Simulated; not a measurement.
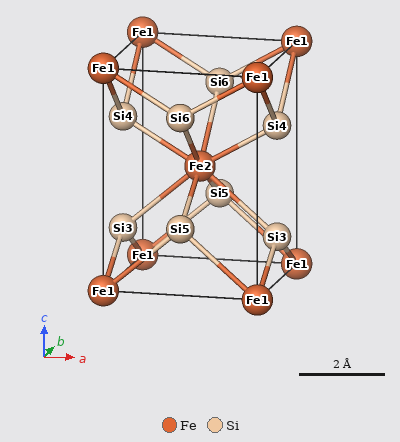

*The structure as given in the input (ball-and-stick view of the cell of the calculation, seen slightly off an axis; atoms are numbered from 1 in the order of the input).*

Near neighbours in the crystal (not all of them lie inside the picture): Fe has 8 Si at 2.18 to 2.47 Å; Si has 4 Fe at 2.18 to 2.47 Å.

Geometry relaxation, with input and output: FeSi$_{2}$ (part 1 of 2)

- system: FeSi$_{2}$ (6 atoms in the cell)
- method: DFT PBE, scalar-relativistic, plane waves, PAW, no spin polarisation

The structure was made by swapping elements on the sites of another compound; it need not be a known phase. It belongs to a series of runs on one base structure; here: tetragonal zirconia type (P4_2/nmc, No. 137). Figures and captions count atoms from 1; the log counts them from 0 in places.

## Log
```
Engine: dft, x86_64-unknown-linux-gnu
Pseudopotentials: kind: paw
Pseudopotential: Fe, paw, valence charge 16, recommended cutoff 420 eV (normal), Fe.paw
Pseudopotential: Si, paw, valence charge 4, recommended cutoff 420 eV (normal), Si.paw
Functional definition: PBE
  parameter kappa = 0.804
  parameter beta = 0.06672455060314922
  exchange = pbe_x(kappa = kappa, mu = beta*pi^2/3)
  correlation = pbe_c(beta = beta)
Crystal: 6 atoms, lattice volume = 76.436 Å³
Basis set: ecut = 420 eV, 1475 PW (Γ), exchange–correlation on 54×54×80 points (8 copies of the dense FFT grid, shifted against one another)
Bands: 30, of which v1, the nominal top of the filled ones, is band 24 counted from 1 (23 counted from 0)
Symmetry: 16 space group operations
Space group: P42/nmc (ITA 137), of the structure as read, at distance tolerance 4.2e-5 Å
k-points: 18 of 64
Non-local potential: Fe, projectors of the file, l = 0: 3, l = 1: 2, l = 2: 3, l = 3: 1
Non-local potential: Si, projectors of the file, l = 0: 2, l = 1: 2, l = 2: 2
PAW form: soft (Blöchl's): semilocal exchange-correlation on the pseudo side does not see the compensation charge
PAW one-centre angular grid: Fe, 590 points (default); XC on 64 Gauss nodes
PAW one-centre angular grid: Si, 110 points (default); XC on 64 Gauss nodes
Initial density: superposition of atomic densities (neutral atoms: chi_scale 0, normalization atom), corrected by the library's trained network
Initial wavefunctions: pseudopotential atomic-orbital guess
Functional: x = pbe(κ = 0.804, μ = 0.2195149727645171), c = pbe(β = 0.06672455060314922)
SCF iter   1: F=—  HF=-11504.813300 eV  |F-HF|=—  |Δ(HF+E_count)|=         —  Δρ=5.26e-3  dr2=8.83e-3  ethr=1.77e-3  ⟨swp⟩=5.7  Hψ=2369  notcnv=0
preconditioner: auto → Resta (q_TF=auto, 2.525 Å⁻¹)  ε∞=14.3  [insulator: Δε(μ)=0.102 eV  Ē_g=6.597 eV  σ=0.100 eV  W_gap=0.53  n_scr=20 (ndim 8)  ℏωp=24.0 eV  f_vac=0.000  D(μ)=6.32/eV (n_scr^D=74)  ε∞_Penn≈14.3]
SCF iter   2: F=—  HF=-11504.812558 eV  |F-HF|=—  |Δ(HF+E_count)|=   7.42e-4  Δρ=2.69e-3  dr2=2.59e-3  ethr=1.84e-5  ⟨swp⟩=2.1  Hψ=923  notcnv=0
SCF iter   3: F=—  HF=-11504.812372 eV  |F-HF|=—  |Δ(HF+E_count)|=   1.87e-4  Δρ=8.35e-4  dr2=2.83e-4  ethr=5.39e-6  ⟨swp⟩=1.8  Hψ=699  notcnv=0
SCF iter   4: F=—  HF=-11504.812368 eV  |F-HF|=—  |Δ(HF+E_count)|=   3.50e-6  Δρ=1.41e-4  dr2=5.89e-6  ethr=5.90e-7  ⟨swp⟩=2.7  Hψ=784  notcnv=0
SCF iter   5: F=—  HF=-11504.812380 eV  |F-HF|=—  |Δ(HF+E_count)|=   1.20e-5  Δρ=4.18e-5  dr2=7.12e-7  ethr=1.23e-8  ⟨swp⟩=2.3  Hψ=873  notcnv=0
SCF iter   6: F=-11504.812380 eV  HF=-11504.812380 eV  |F-HF|=9.77e-9  |Δ(HF+E_count)|=   1.15e-7  Δρ=5.34e-6  dr2=1.50e-8  ethr=2.08e-10  ⟨swp⟩=7.4  Hψ=2420  notcnv=0
SCF 1 converged in 6 iterations: F = -11504.812380 eV  dr2 = 1.50e-8
  greatest PAW one-centre occupation: 1.000 electrons in one spin orbital (limit 2), on the Fe atom at site 1 (counted from 0), in its partial waves of l = 1
relax step   1: F+E_penalty+E_count = -11504.81238041 eV  Δ(F+E_penalty+E_count) = +0.000e0 eV  max|allowed force component| = 1.695e0 eV/Å  Δτ_max = 0.0000 Å  P = +9.726 GPa  Ω = 76.436 Å³  (6 SCF iters, dr2 threshold 1.00e-7 eV, accepted)
Crystal: 6 atoms, lattice volume = 78.161 Å³
Basis set: ecut = 420 eV, 1515 PW (Γ), exchange–correlation on 54×54×80 points (8 copies of the dense FFT grid, shifted against one another)
Initial density: handed on by an earlier stage of this run
Initial wavefunctions: those handed on with the density
iter 1 solved again at ethr=2.40e-4 eV; its pass at ethr=3.10e-3 eV (dr2=1.15e-1 eV) is discarded
SCF iter   1: F=—  HF=-11505.325598 eV  |F-HF|=—  |Δ(HF+E_count)|=         —  Δρ=1.15e-2  dr2=1.17e-1  ethr=2.40e-4  ⟨swp⟩=1.0  Hψ=2829  notcnv=0
preconditioner: auto → Kerker (q_TF=auto, 2.515 Å⁻¹)  [metal: Δε(μ)=0.012 eV  Ē_g=6.463 eV  σ=0.100 eV  W_gap=0.07  n_scr=20 (ndim 8)  ℏωp=23.8 eV  f_vac=0.000  D(μ)=8.47/eV (n_scr^D=122)]
SCF iter   2: F=—  HF=-11505.315425 eV  |F-HF|=—  |Δ(HF+E_count)|=   1.02e-2  Δρ=5.27e-3  dr2=2.73e-2  ethr=2.40e-4  ⟨swp⟩=2.0  Hψ=604  notcnv=0
SCF iter   3: F=—  HF=-11505.311223 eV  |F-HF|=—  |Δ(HF+E_count)|=   4.20e-3  Δρ=1.15e-3  dr2=1.34e-3  ethr=5.69e-5  ⟨swp⟩=1.1  Hψ=543  notcnv=0
SCF iter   4: F=—  HF=-11505.311205 eV  |F-HF|=—  |Δ(HF+E_count)|=   1.74e-5  Δρ=5.03e-4  dr2=1.78e-4  ethr=2.80e-6  ⟨swp⟩=2.2  Hψ=757  notcnv=0
SCF iter   5: F=—  HF=-11505.311215 eV  |F-HF|=—  |Δ(HF+E_count)|=   9.99e-6  Δρ=1.67e-4  dr2=2.84e-5  ethr=3.71e-7  ⟨swp⟩=2.4  Hψ=797  notcnv=0
SCF iter   6: F=—  HF=-11505.311217 eV  |F-HF|=—  |Δ(HF+E_count)|=   1.54e-6  Δρ=5.82e-5  dr2=3.60e-6  ethr=5.91e-8  ⟨swp⟩=1.1  Hψ=542  notcnv=0
SCF iter   7: F=-11505.311218 eV  HF=-11505.311218 eV  |F-HF|=3.66e-8  |Δ(HF+E_count)|=   1.25e-6  Δρ=2.37e-5  dr2=2.19e-7  ethr=1.25e-9  ⟨swp⟩=5.8  Hψ=2272  notcnv=0
SCF 2 converged in 7 iterations: F = -11505.311218 eV  dr2 = 2.19e-7
  greatest PAW one-centre occupation: 1.000 electrons in one spin orbital (limit 2), on the Fe atom at site 1 (counted from 0), in its partial waves of l = 0
relax step   2: F+E_penalty+E_count = -11505.31121786 eV  Δ(F+E_penalty+E_count) = -4.988e-1 eV  max|allowed force component| = 1.122e0 eV/Å  Δτ_max = 0.0773 Å  P = +2.752 GPa  Ω = 78.161 Å³  energy of the carried Pulay correction = -7.080e-4 eV  (7 SCF iters, dr2 threshold 6.00e-7 eV, accepted)
Crystal: 6 atoms, lattice volume = 77.645 Å³
Basis set: ecut = 420 eV, 1499 PW (Γ), exchange–correlation on 54×54×80 points (8 copies of the dense FFT grid, shifted against one another)
iter 1 solved again at ethr=1.82e-4 eV; its pass at ethr=3.10e-3 eV (dr2=8.71e-2 eV) is discarded
SCF iter   1: F=—  HF=-11505.743763 eV  |F-HF|=—  |Δ(HF+E_count)|=         —  Δρ=1.39e-2  dr2=9.01e-2  ethr=1.82e-4  ⟨swp⟩=1.0  Hψ=2984  notcnv=0
preconditioner: auto → Kerker (q_TF=auto, 2.518 Å⁻¹)  [metal: Δε(μ)=0.044 eV  Ē_g=6.533 eV  σ=0.100 eV  W_gap=0.24  n_scr=20 (ndim 8)  ℏωp=23.8 eV  f_vac=0.000  D(μ)=5.38/eV (n_scr^D=58)]
SCF iter   2: F=—  HF=-11505.735532 eV  |F-HF|=—  |Δ(HF+E_count)|=   8.23e-3  Δρ=7.76e-3  dr2=2.80e-2  ethr=1.82e-4  ⟨swp⟩=1.0  Hψ=540  notcnv=0
SCF iter   3: F=—  HF=-11505.733274 eV  |F-HF|=—  |Δ(HF+E_count)|=   2.26e-3  Δρ=1.20e-3  dr2=6.36e-4  ethr=5.84e-5  ⟨swp⟩=2.0  Hψ=723  notcnv=0
SCF iter   4: F=—  HF=-11505.733291 eV  |F-HF|=—  |Δ(HF+E_count)|=   1.64e-5  Δρ=2.99e-4  dr2=5.37e-5  ethr=1.32e-6  ⟨swp⟩=2.4  Hψ=816  notcnv=0
SCF iter   5: F=—  HF=-11505.733281 eV  |F-HF|=—  |Δ(HF+E_count)|=   9.75e-6  Δρ=9.42e-5  dr2=3.37e-6  ethr=1.12e-7  ⟨swp⟩=2.6  Hψ=801  notcnv=0
SCF iter   6: F=-11505.733281 eV  HF=-11505.733281 eV  |F-HF|=5.30e-9  |Δ(HF+E_count)|=   4.48e-7  Δρ=2.05e-5  dr2=2.50e-7  ethr=1.25e-9  ⟨swp⟩=5.9  Hψ=2427  notcnv=0
SCF 3 converged in 6 iterations: F = -11505.733281 eV  dr2 = 2.50e-7
relax step   3: F+E_penalty+E_count = -11505.73328067 eV  Δ(F+E_penalty+E_count) = -4.221e-1 eV  max|allowed force component| = 3.574e-2 eV/Å  Δτ_max = 0.1820 Å  P = +1.295 GPa  Ω = 77.645 Å³  energy of the carried Pulay correction = -4.979e-4 eV  (6 SCF iters, dr2 threshold 6.00e-7 eV, accepted)
Crystal: 6 atoms, lattice volume = 78.296 Å³
Basis set: ecut = 420 eV, 1531 PW (Γ), exchange–correlation on 54×54×80 points (8 copies of the dense FFT grid, shifted against one another)
iter 1 solved again at ethr=3.22e-6 eV; its pass at ethr=3.10e-3 eV (dr2=1.54e-3 eV) is discarded
SCF iter   1: F=—  HF=-11505.745408 eV  |F-HF|=—  |Δ(HF+E_count)|=         —  Δρ=1.32e-3  dr2=1.39e-3  ethr=3.22e-6  ⟨swp⟩=1.8  Hψ=2702  notcnv=0
preconditioner: auto → Kerker (q_TF=auto, 2.515 Å⁻¹)  [metal: Δε(μ)=0.071 eV  Ē_g=6.486 eV  σ=0.100 eV  W_gap=0.37  n_scr=20 (ndim 8)  ℏωp=23.7 eV  f_vac=0.000  D(μ)=5.42/eV (n_scr^D=58)]
SCF iter   2: F=—  HF=-11505.745247 eV  |F-HF|=—  |Δ(HF+E_count)|=   1.61e-4  Δρ=6.84e-4  dr2=5.08e-4  ethr=2.89e-6  ⟨swp⟩=1.0  Hψ=540  notcnv=0
SCF iter   3: F=—  HF=-11505.745181 eV  |F-HF|=—  |Δ(HF+E_count)|=   6.58e-5  Δρ=2.12e-4  dr2=5.04e-5  ethr=1.06e-6  ⟨swp⟩=1.1  Hψ=543  notcnv=0
SCF iter   4: F=—  HF=-11505.745182 eV  |F-HF|=—  |Δ(HF+E_count)|=   6.11e-7  Δρ=7.59e-5  dr2=5.54e-6  ethr=1.05e-7  ⟨swp⟩=2.4  Hψ=824  notcnv=0
SCF iter   5: F=—  HF=-11505.745184 eV  |F-HF|=—  |Δ(HF+E_count)|=   2.04e-6  Δρ=4.04e-5  dr2=1.24e-6  ethr=1.15e-8  ⟨swp⟩=2.1  Hψ=784  notcnv=0
SCF iter   6: F=-11505.745184 eV  HF=-11505.745184 eV  |F-HF|=3.50e-8  |Δ(HF+E_count)|=   1.66e-7  Δρ=6.84e-6  dr2=4.54e-8  ethr=1.25e-9  ⟨swp⟩=5.2  Hψ=2179  notcnv=0
SCF 4 converged in 6 iterations: F = -11505.745184 eV  dr2 = 4.54e-8
relax step   4: F+E_penalty+E_count = -11505.74518397 eV  Δ(F+E_penalty+E_count) = -1.190e-2 eV  max|allowed force component| = 1.300e-2 eV/Å  Δτ_max = 0.0031 Å  P = -0.191 GPa  Ω = 78.296 Å³  energy of the carried Pulay correction = -7.629e-4 eV  (6 SCF iters, dr2 threshold 6.00e-7 eV, accepted)
Crystal: 6 atoms, lattice volume = 79.518 Å³
Basis set: ecut = 420 eV, 1555 PW (Γ), exchange–correlation on 54×54×80 points (8 copies of the dense FFT grid, shifted against one another)
iter 1 solved again at ethr=3.35e-5 eV; its pass at ethr=3.10e-3 eV (dr2=1.61e-2 eV) is discarded
SCF iter   1: F=—  HF=-11505.793108 eV  |F-HF|=—  |Δ(HF+E_count)|=         —  Δρ=5.55e-3  dr2=1.59e-2  ethr=3.35e-5  ⟨swp⟩=1.4  Hψ=3264  notcnv=0
preconditioner: auto → Kerker (q_TF=auto, 2.508 Å⁻¹)  [metal: Δε(μ)=0.114 eV  Ē_g=6.375 eV  σ=0.100 eV  W_gap=0.50  n_scr=20 (ndim 8)  ℏωp=23.6 eV  f_vac=0.000  D(μ)=4.29/eV (n_scr^D=36)]
SCF iter   2: F=—  HF=-11505.792039 eV  |F-HF|=—  |Δ(HF+E_count)|=   1.07e-3  Δρ=2.66e-3  dr2=4.93e-3  ethr=3.30e-5  ⟨swp⟩=1.1  Hψ=541  notcnv=0
SCF iter   3: F=—  HF=-11505.792236 eV  |F-HF|=—  |Δ(HF+E_count)|=   1.97e-4  Δρ=7.83e-4  dr2=6.78e-4  ethr=1.03e-5  ⟨swp⟩=1.0  Hψ=540  notcnv=0
SCF iter   4: F=—  HF=-11505.792330 eV  |F-HF|=—  |Δ(HF+E_count)|=   9.38e-5  Δρ=2.58e-4  dr2=5.61e-5  ethr=1.41e-6  ⟨swp⟩=2.2  Hψ=757  notcnv=0
SCF iter   5: F=—  HF=-11505.792334 eV  |F-HF|=—  |Δ(HF+E_count)|=   3.89e-6  Δρ=1.03e-4  dr2=9.83e-6  ethr=1.17e-7  ⟨swp⟩=2.5  Hψ=811  notcnv=0
SCF iter   6: F=-11505.792339 eV  HF=-11505.792338 eV  |F-HF|=3.17e-7  |Δ(HF+E_count)|=   4.14e-6  Δρ=2.41e-5  dr2=5.59e-7  ethr=1.25e-9  ⟨swp⟩=4.8  Hψ=2640  notcnv=0
SCF 5 converged in 6 iterations: F = -11505.792339 eV  dr2 = 5.59e-7
relax step   5: F+E_penalty+E_count = -11505.79233850 eV  Δ(F+E_penalty+E_count) = -4.715e-2 eV  max|allowed force component| = 3.460e-2 eV/Å  Δτ_max = 0.0033 Å  P = -2.970 GPa  Ω = 79.518 Å³  energy of the carried Pulay correction = -1.254e-3 eV  (6 SCF iters, dr2 threshold 6.00e-7 eV, accepted)
Crystal: 6 atoms, lattice volume = 78.910 Å³
iter 1 solved again at ethr=8.66e-7 eV; its pass at ethr=3.10e-3 eV (dr2=4.16e-4 eV) is discarded
SCF iter   1: F=—  HF=-11505.802969 eV  |F-HF|=—  |Δ(HF+E_count)|=         —  Δρ=1.01e-3  dr2=3.73e-4  ethr=8.66e-7  ⟨swp⟩=2.0  Hψ=3178  notcnv=0
preconditioner: auto → Kerker (q_TF=auto, 2.511 Å⁻¹)  [metal: Δε(μ)=0.093 eV  Ē_g=6.416 eV  σ=0.100 eV  W_gap=0.43  n_scr=20 (ndim 8)  ℏωp=23.6 eV  f_vac=0.000  D(μ)=4.60/eV (n_scr^D=46)]
SCF iter   2: F=—  HF=-11505.802890 eV  |F-HF|=—  |Δ(HF+E_count)|=   7.84e-5  Δρ=4.80e-4  dr2=1.21e-4  ethr=7.77e-7  ⟨swp⟩=1.2  Hψ=544  notcnv=0
SCF iter   3: F=—  HF=-11505.802873 eV  |F-HF|=—  |Δ(HF+E_count)|=   1.66e-5  Δρ=1.51e-4  dr2=2.54e-5  ethr=2.51e-7  ⟨swp⟩=2.1  Hψ=969  notcnv=0
SCF iter   4: F=—  HF=-11505.802872 eV  |F-HF|=—  |Δ(HF+E_count)|=   1.05e-6  Δρ=4.23e-5  dr2=1.34e-6  ethr=5.30e-8  ⟨swp⟩=1.2  Hψ=574  notcnv=0
iter 5 did not close the SCF: its close was put off for the readings that it lacked (scf_convergence_deferred on its scf_iter line)
SCF iter   5: F=-11505.802873 eV  HF=-11505.802873 eV  |F-HF|=7.36e-8  |Δ(HF+E_count)|=   2.91e-7  Δρ=1.96e-5  dr2=3.36e-7  ethr=2.78e-9  ⟨swp⟩=2.6  Hψ=829  notcnv=0
SCF iter   6: F=-11505.802873 eV  HF=-11505.802873 eV  |F-HF|=1.05e-9  |Δ(HF+E_count)|=   1.21e-7  Δρ=5.67e-6  dr2=2.72e-8  ethr=6.99e-10  ⟨swp⟩=3.1  Hψ=2141  notcnv=0
SCF 6 converged in 6 iterations: F = -11505.802873 eV  dr2 = 2.72e-8
relax step   6: F+E_penalty+E_count = -11505.80287286 eV  Δ(F+E_penalty+E_count) = -1.053e-2 eV  max|allowed force component| = 6.984e-3 eV/Å  Δτ_max = 0.0041 Å  P = -1.696 GPa  Ω = 78.910 Å³  energy of the carried Pulay correction = -1.011e-3 eV  (6 SCF iters, dr2 threshold 6.00e-7 eV, accepted)
Crystal: 6 atoms, lattice volume = 78.179 Å³
iter 1 solved again at ethr=9.90e-7 eV; its pass at ethr=3.10e-3 eV (dr2=4.75e-4 eV) is discarded
SCF iter   1: F=—  HF=-11505.807422 eV  |F-HF|=—  |Δ(HF+E_count)|=         —  Δρ=6.70e-4  dr2=4.46e-4  ethr=9.90e-7  ⟨swp⟩=2.3  Hψ=2711  notcnv=0
preconditioner: auto → Kerker (q_TF=auto, 2.515 Å⁻¹)  [metal: Δε(μ)=0.088 eV  Ē_g=6.470 eV  σ=0.100 eV  W_gap=0.41  n_scr=20 (ndim 8)  ℏωp=23.8 eV  f_vac=0.000  D(μ)=4.63/eV (n_scr^D=46)]
SCF iter   2: F=—  HF=-11505.807326 eV  |F-HF|=—  |Δ(HF+E_count)|=   9.64e-5  Δρ=4.51e-4  dr2=2.67e-4  ethr=9.30e-7  ⟨swp⟩=1.0  Hψ=540  notcnv=0
SCF iter   3: F=—  HF=-11505.807262 eV  |F-HF|=—  |Δ(HF+E_count)|=   6.31e-5  Δρ=1.24e-4  dr2=1.86e-5  ethr=5.57e-7  ⟨swp⟩=2.1  Hψ=976  notcnv=0
SCF iter   4: F=—  HF=-11505.807265 eV  |F-HF|=—  |Δ(HF+E_count)|=   2.36e-6  Δρ=7.03e-5  dr2=3.82e-6  ethr=3.87e-8  ⟨swp⟩=2.1  Hψ=742  notcnv=0
SCF iter   5: F=—  HF=-11505.807266 eV  |F-HF|=—  |Δ(HF+E_count)|=   9.28e-7  Δρ=4.50e-5  dr2=9.36e-7  ethr=7.96e-9  ⟨swp⟩=2.0  Hψ=746  notcnv=0
SCF iter   6: F=-11505.807266 eV  HF=-11505.807266 eV  |F-HF|=1.05e-7  |Δ(HF+E_count)|=   3.14e-8  Δρ=2.00e-5  dr2=1.86e-7  ethr=1.25e-9  ⟨swp⟩=5.4  Hψ=2323  notcnv=0
SCF 7 converged in 6 iterations: F = -11505.807266 eV  dr2 = 1.86e-7
relax step   7: F+E_penalty+E_count = -11505.80726559 eV  Δ(F+E_penalty+E_count) = -4.393e-3 eV  max|allowed force component| = 1.494e-4 eV/Å  Δτ_max = 0.0010 Å  P = -0.078 GPa  Ω = 78.179 Å³  energy of the carried Pulay correction = -7.152e-4 eV  (6 SCF iters, dr2 threshold 6.00e-7 eV, accepted)
Basis set: ecut = 420 eV, 1531 PW (Γ), exchange–correlation on 50×50×80 points (8 copies of the dense FFT grid, shifted against one another)
Initial wavefunctions: pseudopotential atomic-orbital guess (no wavefunctions were taken with the density)
iter 1 solved again at ethr=1.10e-6 eV; its pass at ethr=3.10e-3 eV (dr2=5.26e-4 eV) is discarded
SCF iter   1: F=—  HF=-11505.810171 eV  |F-HF|=—  |Δ(HF+E_count)|=         —  Δρ=7.87e-4  dr2=2.00e-5  ethr=1.10e-6  ⟨swp⟩=3.0  Hψ=3610  notcnv=0
preconditioner: auto → Kerker (q_TF=auto, 2.515 Å⁻¹)  [metal: Δε(μ)=0.089 eV  Ē_g=6.469 eV  σ=0.100 eV  W_gap=0.41  n_scr=20 (ndim 8)  ℏωp=23.8 eV  f_vac=0.000  D(μ)=4.63/eV (n_scr^D=46)]
SCF iter   2: F=—  HF=-11505.811428 eV  |F-HF|=—  |Δ(HF+E_count)|=   1.26e-3  Δρ=4.18e-4  dr2=1.27e-5  ethr=4.17e-8  ⟨swp⟩=2.5  Hψ=855  notcnv=0
SCF iter   3: F=—  HF=-11505.811881 eV  |F-HF|=—  |Δ(HF+E_count)|=   4.53e-4  Δρ=3.11e-5  dr2=3.39e-7  ethr=2.64e-8  ⟨swp⟩=1.8  Hψ=686  notcnv=0
SCF iter   4: F=—  HF=-11505.811887 eV  |F-HF|=—  |Δ(HF+E_count)|=   5.59e-6  Δρ=8.75e-6  dr2=3.66e-8  ethr=7.06e-10  ⟨swp⟩=2.1  Hψ=767  notcnv=0
SCF iter   5: F=—  HF=-11505.811887 eV  |F-HF|=—  |Δ(HF+E_count)|=   2.73e-8  Δρ=3.73e-6  dr2=8.74e-9  ethr=7.63e-11  ⟨swp⟩=2.2  Hψ=768  notcnv=0
SCF iter   6: F=-11505.811887 eV  HF=-11505.811887 eV  |F-HF|=8.73e-11  |Δ(HF+E_count)|=   1.02e-8  Δρ=4.13e-7  dr2=7.50e-11  ethr=8.00e-12  ⟨swp⟩=4.3  Hψ=1759  notcnv=0
SCF 8 converged in 6 iterations: F = -11505.811887 eV  dr2 = 7.50e-11
relax step   8: F+E_penalty+E_count = -11505.81188671 eV  Δ(F+E_penalty+E_count) = -4.621e-3 eV  max|allowed force component| = 1.471e-4 eV/Å  Δτ_max = 0.0000 Å  P = +0.027 GPa  Ω = 78.179 Å³  stress off target by 2.60e-1 GPa  SCF on the basis re-selected at this cell (its energy is not comparable with the rows above)  (6 SCF iters)
```

Run time: the PBE cell relaxation behind this (6 atoms in its input) took 15 s on one thread of Intel Xeon 6975P-C (Granite Rapids), with a peak memory of 0.39 GiB. Launch command: `dft run input.yaml --threads 1 --pin off --max-ram 2560MiB --backend cpu --events-out ev --progress --plain --runs-dir out`. The host was shared, and the program was a development build.
